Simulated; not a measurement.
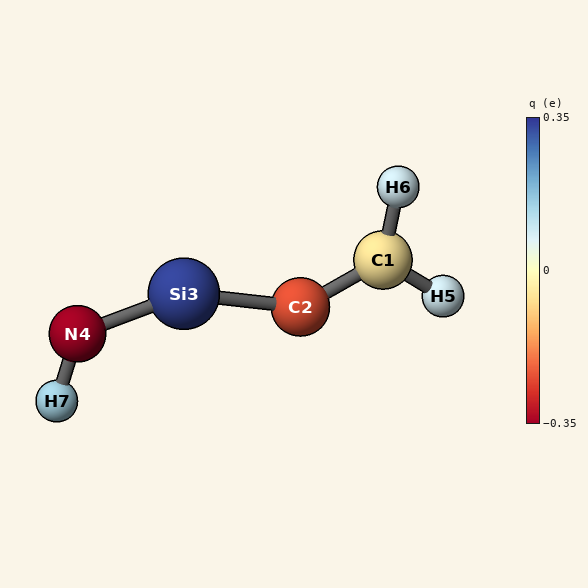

Atoms are coloured by their Mulliken charges. The geometry was computed by an optimisation with PBE-D4/def2-SVP. No frequency run is at hand to confirm it as a minimum. Properties computed with RKS PBE-D4/def2-SVP.

### Which atom carries the highest charge (most positive or least negative)?

Si3 (0.33 e).

### And the lowest?

N4 (−0.34 e).

Give the Mulliken charges atom by atom.

```tsv
atom	value (e)
C1	−0.05
C2	−0.24
Si3	0.33
N4	−0.34
H5	0.08
H6	0.08
H7	0.14
```

Mulliken values depend strongly on the basis set and can even reverse the polarity of a bond.

Timing: the run behind this (7 atoms in its input) needed 11 s of wall time on 2 threads of Arm Neoverse V2. The host was shared with other jobs. The program was a development build.
